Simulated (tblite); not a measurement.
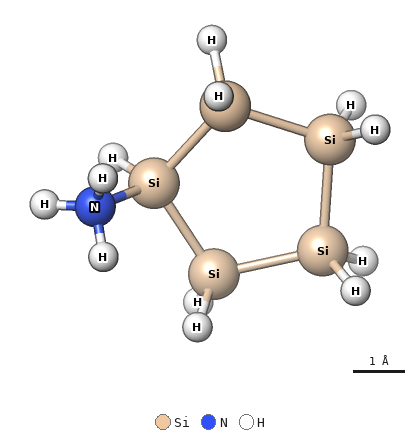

*The starting structure (ball-and-stick view, seen at a tilt).*

**Si5NH12 (charge +1): geometry relaxation (part 1 of 2)**

System: Si5NH12, charge +1.
Method: GFN2-xTB geometry optimisation, gas phase (tblite 0.8.0).

Input
```
{"job": {"kind": "relax", "xc": "GFN2-xTB", "basis": "xTB"}, "charge": 1, "multiplicity": 1}
Si    -0.116959     1.790465    -0.187292
Si     2.051214     1.235530    -0.061916
Si     2.122375    -0.948251     0.431029
Si     0.128292    -1.772072     0.005245
Si    -1.218254    -0.112535    -0.527705
N     -2.606284    -0.157365     0.579841
H     -0.285227     2.651162    -1.374536
H     -0.577094     2.543157     0.962266
H      2.651395     2.005564     1.010445
H      2.705559     1.382925    -1.369517
H      3.181085    -1.527391    -0.400104
H      2.546452    -1.122058     1.831492
H     -0.366514    -2.329408     1.288638
H      0.153440    -2.861186    -0.971512
H     -1.771390    -0.241171    -1.869593
H     -2.677554     0.715526     1.113948
H     -3.493189    -0.403836     0.067680
H     -2.459750    -0.919327     1.253840
```

The first line tells a small driver script what to run in tblite; the rest is the geometry in Å.

Command:
```bash
OMP_NUM_THREADS=1 python <driver script> task.json out
```

Output
```
step      E/eV     max force
  0    -467.45186    3.138
  1    -467.85135    1.371
  2    -468.06456    0.965
  3    -468.25103    0.942
  4    -468.40760    0.732
  5    -468.46127    0.506
  6    -468.49566    0.346
  7    -468.53066    0.443
  8    -468.56393    0.506
  9    -468.60304    0.547
 10    -468.63654    0.412
 11    -468.65465    0.290
 12    -468.66562    0.209
 13    -468.67272    0.182
 14    -468.67572    0.100
 15    -468.67733    0.083
 16    -468.67871    0.099
 17    -468.68034    0.124
 18    -468.68200    0.123
 19    -468.68336    0.138
 20    -468.68448    0.120
 21    -468.68565    0.112
 22    -468.68689    0.117
 23    -468.68781    0.073
 24    -468.68833    0.051
 25    -468.68874    0.049
 26    -468.68922    0.059
 27    -468.68976    0.061
 28    -468.69024    0.061
 29    -468.69061    0.064
 30    -468.69094    0.056
 31    -468.69125    0.041
 32    -468.69149    0.030
 33    -468.69164    0.026
 34    -468.69175    0.026
 35    -468.69190    0.034
 36    -468.69211    0.046
 37    -468.69236    0.042
 38    -468.69256    0.038
 39    -468.69269    0.025
 40    -468.69279    0.024
 41    -468.69289    0.027
 42    -468.69299    0.028
 43    -468.69309    0.026
 44    -468.69322    0.027
 45    -468.69341    0.038
 46    -468.69366    0.040
 47    -468.69390    0.035
 48    -468.69409    0.029
 49    -468.69423    0.029
 50    -468.69436    0.033
 51    -468.69447    0.027
 52    -468.69455    0.023
 53    -468.69465    0.025
 54    -468.69479    0.037
 55    -468.69498    0.040
 56    -468.69513    0.027
 57    -468.69519    0.017
 58    -468.69522    0.016
 59    -468.69525    0.015
 60    -468.69531    0.021
 61    -468.69540    0.025
 62    -468.69551    0.024
 63    -468.69560    0.025
 64    -468.69567    0.024
 65    -468.69575    0.026
 66    -468.69583    0.028
 67    -468.69591    0.026
 68    -468.69599    0.024
 69    -468.69610    0.028
 70    -468.69624    0.034
 71    -468.69638    0.026
 72    -468.69647    0.018
 73    -468.69651    0.015
 74    -468.69654    0.017
 75    -468.69660    0.025
 76    -468.69670    0.032
 77    -468.69685    0.045
 78    -468.69705    0.049
 79    -468.69725    0.044
 80    -468.69740    0.034
 81    -468.69752    0.029
 82    -468.69763    0.028
 83    -468.69776    0.043
 84    -468.69797    0.049
 85    -468.69831    0.063
 86    -468.69881    0.072
 87    -468.69935    0.064
 88    -468.69981    0.042
 89    -468.70013    0.039
 90    -468.70030    0.040
 91    -468.70046    0.042
 92    -468.70071    0.036
 93    -468.70143    0.089
 94    -468.70196    0.056
 95    -468.70264    0.061
 96    -468.70336    0.066
 97    -468.70395    0.065
 98    -468.70440    0.049
 99    -468.70479    0.071
100    -468.70488    0.106
101    -468.70556    0.055
102    -468.70588    0.048
103    -468.70635    0.052
104    -468.70672    0.093
105    -468.70719    0.074
106    -468.70767    0.044
107    -468.70806    0.043
108    -468.70824    0.051
109    -468.70844    0.044
110    -468.70864    0.039
111    -468.70891    0.041
112    -468.70932    0.065
113    -468.70976    0.077
114    -468.71045    0.065
115    -468.71107    0.066
116    -468.71149    0.048
117    -468.71158    0.051
118    -468.71177    0.065
119    -468.71201    0.030
120    -468.71217    0.028
121    -468.71255    0.036
122    -468.71284    0.039
123    -468.71323    0.078
124    -468.71357    0.068
125    -468.71399    0.038
126    -468.71421    0.039
127    -468.71457    0.046
128    -468.71494    0.044
129    -468.71532    0.039
130    -468.71562    0.048
131    -468.71342    0.279
132    -468.71599    0.038
133    -468.71615    0.031
134    -468.71681    0.088
135    -468.71707    0.036
136    -468.71739    0.035
137    -468.71782    0.036
138    -468.71813    0.036
139    -468.71848    0.035
140    -468.71887    0.076
141    -468.71914    0.077
142    -468.71945    0.031
143    -468.71967    0.048
144    -468.71984    0.034
145    -468.72004    0.030
146    -468.72030    0.032
147    -468.72055    0.031
148    -468.72074    0.028
149    -468.72087    0.029
150    -468.72100    0.028
151    -468.72111    0.044
152    -468.72124    0.026
153    -468.72134    0.021
154    -468.72138    0.018
155    -468.72145    0.014
156    -468.72151    0.014
157    -468.72156    0.015
158    -468.72161    0.018
159    -468.72167    0.023
160    -468.72175    0.025
161    -468.72185    0.023
162    -468.72194    0.018
163    -468.72200    0.014
164    -468.72206    0.020
165    -468.72213    0.022
166    -468.72222    0.030
167    -468.72233    0.034
168    -468.72246    0.031
169    -468.72259    0.023
170    -468.72270    0.024
171    -468.72281    0.031
172    -468.72296    0.037
173    -468.72314    0.032
174    -468.72333    0.032
175    -468.72350    0.029
176    -468.72363    0.032
177    -468.72373    0.031
178    -468.72387    0.048
179    -468.72405    0.036
180    -468.72452    0.037
181    -468.72465    0.024
182    -468.72480    0.022
183    -468.72489    0.026
184    -468.72500    0.027
185    -468.72513    0.021
186    -468.72523    0.019
187    -468.72531    0.022
188    -468.72537    0.024
189    -468.72543    0.022
190    -468.72548    0.019
191    -468.72553    0.014
192    -468.72556    0.016
193    -468.72559    0.011
194    -468.72560    0.009
195    -468.72561    0.007
```

Trajectory as extended XYZ (Å, eV, eV/Å), 26 frames, from step=0 to step=195
```
18
Properties=species:S:1:pos:R:3:forces:R:3 step=0 energy=-467.45186
Si   -0.1170    1.7905   -0.1873   -0.0590   2.2790  -0.6500
Si    2.0512    1.2355   -0.0619    1.3180   0.7970  -0.2160
Si    2.1224   -0.9483    0.4310    2.6050  -0.3980   0.7520
Si    0.1283   -1.7721    0.0052   -0.3840  -3.0920   0.3780
Si   -1.2183   -0.1125   -0.5277   -0.0020   0.3570  -2.3760
N    -2.6063   -0.1574    0.5798   -2.1910  -0.6980   0.8480
H    -0.2852    2.6512   -1.3745   -0.2090  -0.0520   0.2550
H    -0.5771    2.5432    0.9623   -0.3350   0.1340   0.2900
H     2.6514    2.0056    1.0104    0.2390   0.2520  -0.0390
H     2.7056    1.3829   -1.3695   -0.0220   0.2540   0.1850
H     3.1811   -1.5274   -0.4001   -0.0800  -0.1800   0.1070
H     2.5465   -1.1221    1.8315   -0.1130  -0.1340  -0.1650
H    -0.3665   -2.3294    1.2886   -0.2220  -0.0870  -0.1240
H     0.1534   -2.8612   -0.9715   -0.1690   0.0190   0.0750
H    -1.7714   -0.2412   -1.8696   -0.3890   0.0110   0.0430
H    -2.6776    0.7155    1.1139   -0.4820  -0.2230  -0.1650
H    -3.4932   -0.4038    0.0677    0.7120   0.5810   0.7740
H    -2.4597   -0.9193    1.2538   -0.2160   0.1790   0.0290
18
Properties=species:S:1:pos:R:3:forces:R:3 step=8 energy=-468.56393
Si   -0.0692    1.9628   -0.2414   -0.1490   0.1230  -0.2700
Si    2.1563    1.2941   -0.0354    0.2150   0.1340  -0.0290
Si    2.2744   -0.9900    0.4628    0.4420  -0.0270   0.1330
Si    0.1993   -1.9391    0.0476   -0.3280  -0.3840   0.0370
Si   -1.0985   -0.1199   -0.7077   -0.2640   0.0790  -0.0180
N    -2.6736   -0.1827    0.6073   -0.3100  -0.0430   0.1460
H    -0.3688    2.7987   -1.4242    0.0010  -0.0020   0.3410
H    -0.6632    2.5762    0.9734   -0.0090  -0.1020  -0.2840
H     2.7774    2.1165    1.0095    0.1050  -0.0080  -0.2040
H     2.7630    1.4876   -1.3714    0.0050   0.1030   0.3010
H     3.2782   -1.6342   -0.4056   -0.0900   0.0230   0.2580
H     2.5966   -1.1851    1.8935    0.0450  -0.0580  -0.2880
H    -0.4676   -2.4236    1.3046    0.0980   0.0490  -0.4380
H     0.1063   -2.9846   -0.9913   -0.0020   0.0760   0.3010
H    -1.9353   -0.2454   -1.9192   -0.0170   0.0050   0.2630
H    -2.7955    0.6856    1.1260    0.0940   0.0480  -0.0810
H    -3.5686   -0.3678    0.1534    0.1010  -0.0130  -0.0790
H    -2.5436   -0.9193    1.3003    0.0600  -0.0020  -0.0890
18
Properties=species:S:1:pos:R:3:forces:R:3 step=16 energy=-468.67871
Si   -0.0603    1.9558   -0.2991   -0.0370   0.0340  -0.0200
Si    2.1838    1.3158   -0.0157    0.0690   0.0310  -0.0430
Si    2.3112   -0.9876    0.4646    0.0330  -0.0290   0.0240
Si    0.2034   -1.9453    0.0347   -0.0750  -0.0640   0.0130
Si   -1.1278   -0.1207   -0.6960   -0.0270  -0.0200  -0.0160
N    -2.7095   -0.1847    0.6148    0.0400   0.0010  -0.0370
H    -0.4001    2.8860   -1.3784    0.0420  -0.0300   0.0070
H    -0.6999    2.5480    0.8877   -0.0260  -0.0480   0.0430
H     2.8652    2.1647    0.9598   -0.0110  -0.0010   0.0100
H     2.8158    1.5642   -1.3150    0.0520   0.0100  -0.0080
H     3.3188   -1.6801   -0.3426   -0.0170   0.0250   0.0250
H     2.6508   -1.2336    1.8701   -0.0030   0.0000  -0.0270
H    -0.5029   -2.4633    1.2281    0.0210   0.0470  -0.0260
H     0.0933   -3.0403   -0.9313    0.0430   0.0380   0.0050
H    -2.0159   -0.2480   -1.8546   -0.0700  -0.0140   0.0330
H    -2.8058    0.6962    1.1147   -0.0220  -0.0300  -0.0060
H    -3.5923   -0.3726    0.1428    0.0320   0.0130   0.0250
H    -2.5602   -0.9246    1.2975   -0.0420   0.0350  -0.0020
18
Properties=species:S:1:pos:R:3:forces:R:3 step=24 energy=-468.68833
Si   -0.0576    1.9446   -0.2994    0.0420  -0.0040  -0.0280
Si    2.2048    1.3227   -0.0348   -0.0070   0.0020   0.0080
Si    2.3046   -0.9816    0.4649    0.0330  -0.0030   0.0030
Si    0.1936   -1.9410    0.0308    0.0230   0.0060  -0.0010
Si   -1.1401   -0.1245   -0.7105   -0.0290  -0.0170   0.0220
N    -2.7097   -0.1813    0.6151    0.0220   0.0010  -0.0100
H    -0.3770    2.8830   -1.3761    0.0000  -0.0080   0.0230
H    -0.7185    2.4991    0.8983    0.0140  -0.0300  -0.0160
H     2.8644    2.1681    0.9603   -0.0140  -0.0070   0.0000
H     2.8678    1.5828   -1.3184   -0.0100  -0.0010   0.0290
H     3.3202   -1.6746   -0.3284   -0.0070  -0.0010  -0.0240
H     2.6549   -1.2391    1.8644   -0.0250   0.0260   0.0050
H    -0.5098   -2.4457    1.2282    0.0000   0.0070  -0.0180
H     0.1234   -3.0358   -0.9361    0.0060   0.0110   0.0080
H    -2.0814   -0.2614   -1.8247   -0.0180  -0.0080  -0.0380
H    -2.8099    0.7014    1.1104   -0.0180  -0.0080  -0.0060
H    -3.5865   -0.3700    0.1337   -0.0070   0.0210   0.0360
H    -2.5756   -0.9170    1.3046   -0.0040   0.0140   0.0080
18
Properties=species:S:1:pos:R:3:forces:R:3 step=32 energy=-468.69149
Si   -0.0495    1.9249   -0.3120    0.0100   0.0000  -0.0250
Si    2.2139    1.3199   -0.0333   -0.0190   0.0230  -0.0040
Si    2.3151   -0.9796    0.4631   -0.0110  -0.0100   0.0000
Si    0.2005   -1.9319    0.0285   -0.0040   0.0080  -0.0180
Si   -1.1547   -0.1335   -0.7237    0.0190  -0.0070   0.0190
N    -2.7128   -0.1763    0.6193   -0.0010   0.0100  -0.0050
H    -0.3699    2.8829   -1.3696   -0.0030  -0.0080   0.0060
H    -0.7117    2.4581    0.8932    0.0050  -0.0040   0.0110
H     2.8558    2.1696    0.9692   -0.0100  -0.0050   0.0060
H     2.8858    1.5906   -1.3085    0.0010   0.0020   0.0100
H     3.3209   -1.6759   -0.3408   -0.0020  -0.0010   0.0230
H     2.6420   -1.2235    1.8708    0.0110  -0.0010  -0.0170
H    -0.5117   -2.4356    1.2194    0.0000  -0.0070   0.0070
H     0.1405   -3.0280   -0.9361    0.0020  -0.0060  -0.0060
H    -2.1102   -0.2714   -1.8270   -0.0070  -0.0080  -0.0220
H    -2.8130    0.7091    1.1093    0.0200   0.0100   0.0030
H    -3.5946   -0.3621    0.1465   -0.0150  -0.0090   0.0130
H    -2.5787   -0.9073    1.3139    0.0050   0.0120  -0.0020
18
Properties=species:S:1:pos:R:3:forces:R:3 step=40 energy=-468.69279
Si   -0.0499    1.9178   -0.3239   -0.0070  -0.0100  -0.0150
Si    2.2117    1.3242   -0.0323    0.0020  -0.0070  -0.0060
Si    2.3119   -0.9767    0.4596    0.0030  -0.0140   0.0070
Si    0.1992   -1.9343    0.0220    0.0030   0.0120  -0.0100
Si   -1.1610   -0.1404   -0.7342    0.0190   0.0000   0.0140
N    -2.7155   -0.1686    0.6202    0.0140   0.0000   0.0020
H    -0.3745    2.8846   -1.3714   -0.0090  -0.0050   0.0090
H    -0.7012    2.4335    0.8947   -0.0130   0.0120   0.0060
H     2.8422    2.1687    0.9822   -0.0130  -0.0060  -0.0020
H     2.8965    1.5983   -1.2992    0.0050   0.0080   0.0040
H     3.3228   -1.6806   -0.3309   -0.0050   0.0060   0.0000
H     2.6450   -1.2176    1.8661   -0.0070   0.0000  -0.0010
H    -0.5093   -2.4364    1.2160    0.0000  -0.0110  -0.0030
H     0.1484   -3.0307   -0.9432   -0.0050  -0.0010   0.0040
H    -2.1186   -0.2820   -1.8357   -0.0100  -0.0040  -0.0040
H    -2.8005    0.7210    1.1057    0.0030   0.0080  -0.0110
H    -3.6076   -0.3577    0.1677    0.0080   0.0140  -0.0020
H    -2.5721   -0.8934    1.3190    0.0120   0.0000   0.0070
18
Properties=species:S:1:pos:R:3:forces:R:3 step=48 energy=-468.69409
Si   -0.0559    1.9097   -0.3340   -0.0120  -0.0100  -0.0120
Si    2.2049    1.3201   -0.0388    0.0170  -0.0170   0.0170
Si    2.3092   -0.9828    0.4610    0.0090   0.0250  -0.0100
Si    0.1992   -1.9395    0.0126    0.0130  -0.0060  -0.0010
Si   -1.1626   -0.1507   -0.7458   -0.0030   0.0150   0.0110
N    -2.7017   -0.1551    0.6234    0.0120   0.0100  -0.0070
H    -0.3977    2.8829   -1.3691   -0.0020   0.0030  -0.0070
H    -0.7029    2.4176    0.8922   -0.0100  -0.0030  -0.0060
H     2.8057    2.1600    0.9970    0.0010   0.0020   0.0070
H     2.9159    1.6177   -1.2856   -0.0120  -0.0060   0.0060
H     3.3255   -1.6829   -0.3256   -0.0040   0.0020   0.0030
H     2.6391   -1.2151    1.8704   -0.0120  -0.0020  -0.0150
H    -0.5042   -2.4511    1.2039   -0.0170  -0.0050   0.0170
H     0.1500   -3.0361   -0.9510    0.0030  -0.0100  -0.0180
H    -2.1298   -0.2993   -1.8388    0.0000  -0.0020   0.0060
H    -2.7731    0.7450    1.0913    0.0110   0.0000   0.0150
H    -3.6027   -0.3412    0.1873    0.0140  -0.0140  -0.0060
H    -2.5512   -0.8694    1.3318   -0.0090   0.0160   0.0020
18
Properties=species:S:1:pos:R:3:forces:R:3 step=56 energy=-468.69513
Si   -0.0618    1.9021   -0.3486   -0.0090   0.0110   0.0200
Si    2.1991    1.3203   -0.0334   -0.0060  -0.0060   0.0080
Si    2.3058   -0.9836    0.4541   -0.0080   0.0120  -0.0030
Si    0.2005   -1.9517    0.0068    0.0000   0.0080  -0.0090
Si   -1.1606   -0.1611   -0.7493   -0.0140   0.0020  -0.0230
N    -2.6822   -0.1389    0.6289    0.0010  -0.0020   0.0030
H    -0.4167    2.8812   -1.3735    0.0100  -0.0030  -0.0140
H    -0.7136    2.4013    0.8810   -0.0020  -0.0060  -0.0150
H     2.7791    2.1553    1.0180    0.0070   0.0010   0.0010
H     2.9212    1.6277   -1.2703    0.0010   0.0020  -0.0020
H     3.3284   -1.6835   -0.3227    0.0060   0.0000  -0.0090
H     2.6235   -1.2151    1.8649    0.0030  -0.0060   0.0160
H    -0.5072   -2.4642    1.1961   -0.0010  -0.0090   0.0010
H     0.1548   -3.0411   -0.9657    0.0020  -0.0070  -0.0020
H    -2.1379   -0.3143   -1.8342    0.0120   0.0010   0.0160
H    -2.7472    0.7679    1.0852   -0.0010   0.0000   0.0000
H    -3.5839   -0.3298    0.1970   -0.0010   0.0010   0.0070
H    -2.5336   -0.8427    1.3479    0.0000   0.0020   0.0070
18
Properties=species:S:1:pos:R:3:forces:R:3 step=64 energy=-468.69567
Si   -0.0656    1.9026   -0.3541    0.0000  -0.0010   0.0120
Si    2.1926    1.3220   -0.0243    0.0110  -0.0110   0.0050
Si    2.3023   -0.9835    0.4545   -0.0170  -0.0030  -0.0020
Si    0.1987   -1.9552   -0.0029    0.0180  -0.0060   0.0060
Si   -1.1598   -0.1621   -0.7545   -0.0140  -0.0170  -0.0080
N    -2.6722   -0.1319    0.6362   -0.0050   0.0020   0.0010
H    -0.4113    2.8745   -1.3892    0.0050   0.0030   0.0000
H    -0.7314    2.3947    0.8704   -0.0010   0.0150  -0.0140
H     2.7748    2.1535    1.0286   -0.0020   0.0060   0.0060
H     2.9188    1.6322   -1.2581    0.0020   0.0020  -0.0080
H     3.3278   -1.6770   -0.3253    0.0000   0.0050   0.0010
H     2.6159   -1.2210    1.8659    0.0040  -0.0040   0.0020
H    -0.5067   -2.4767    1.1842   -0.0020   0.0030   0.0000
H     0.1599   -3.0475   -0.9730    0.0010   0.0080  -0.0070
H    -2.1428   -0.3220   -1.8317   -0.0040   0.0030   0.0020
H    -2.7346    0.7798    1.0829    0.0020   0.0030   0.0030
H    -3.5758   -0.3252    0.2097   -0.0060  -0.0060   0.0050
H    -2.5232   -0.8277    1.3630    0.0080   0.0000  -0.0040
18
Properties=species:S:1:pos:R:3:forces:R:3 step=72 energy=-468.69647
Si   -0.0687    1.8966   -0.3587   -0.0010  -0.0050  -0.0080
Si    2.1891    1.3219   -0.0085   -0.0030   0.0090  -0.0020
Si    2.2950   -0.9844    0.4595    0.0000  -0.0090  -0.0030
Si    0.1991   -1.9636   -0.0148    0.0020  -0.0070   0.0130
Si   -1.1639   -0.1713   -0.7615   -0.0030   0.0170   0.0040
N    -2.6622   -0.1234    0.6461   -0.0020  -0.0040   0.0030
H    -0.3905    2.8605   -1.4084    0.0010   0.0000  -0.0130
H    -0.7612    2.4096    0.8415    0.0050   0.0060   0.0060
H     2.7688    2.1537    1.0462   -0.0100  -0.0020  -0.0010
H     2.9137    1.6375   -1.2431    0.0020  -0.0040   0.0100
H     3.3253   -1.6609   -0.3284    0.0060  -0.0080   0.0010
H     2.6097   -1.2360    1.8682    0.0010  -0.0010  -0.0010
H    -0.5079   -2.4933    1.1686    0.0030   0.0030  -0.0120
H     0.1701   -3.0494   -0.9934    0.0010   0.0140   0.0020
H    -2.1576   -0.3297   -1.8290   -0.0060   0.0020   0.0040
H    -2.7191    0.7948    1.0806   -0.0010  -0.0050  -0.0030
H    -3.5722   -0.3248    0.2371    0.0030  -0.0050   0.0010
H    -2.4998   -0.8082    1.3802    0.0030  -0.0010   0.0000
18
Properties=species:S:1:pos:R:3:forces:R:3 step=80 energy=-468.69740
Si   -0.0777    1.8934   -0.3779    0.0260  -0.0090  -0.0190
Si    2.1741    1.3194    0.0114    0.0180   0.0050  -0.0040
Si    2.2940   -0.9904    0.4611    0.0000   0.0060   0.0080
Si    0.2004   -1.9650   -0.0258   -0.0180   0.0050  -0.0120
Si   -1.1751   -0.1743   -0.7662    0.0190  -0.0120   0.0100
N    -2.6461   -0.1161    0.6617   -0.0030   0.0010   0.0130
H    -0.3643    2.8375   -1.4547   -0.0110   0.0050  -0.0080
H    -0.7833    2.4343    0.8018   -0.0030   0.0100   0.0040
H     2.7339    2.1517    1.0766   -0.0130  -0.0090   0.0030
H     2.9198    1.6414   -1.2086    0.0020   0.0020   0.0030
H     3.3310   -1.6562   -0.3284   -0.0110  -0.0010   0.0060
H     2.6022   -1.2572    1.8686    0.0050   0.0040   0.0000
H    -0.5141   -2.5186    1.1418    0.0070   0.0050  -0.0120
H     0.1871   -3.0292   -1.0268   -0.0070  -0.0030  -0.0030
H    -2.1905   -0.3370   -1.8120    0.0000   0.0030  -0.0130
H    -2.6996    0.8121    1.0745   -0.0150  -0.0060   0.0140
H    -3.5635   -0.3337    0.2779    0.0090  -0.0070   0.0010
H    -2.4608   -0.7825    1.4070   -0.0060   0.0010   0.0080
```

Run time: the GFN2-xTB geometry optimisation behind this (18 atoms in its input) took 6.3 s on one thread of Arm Neoverse V1. The host was shared, so the time is rough.
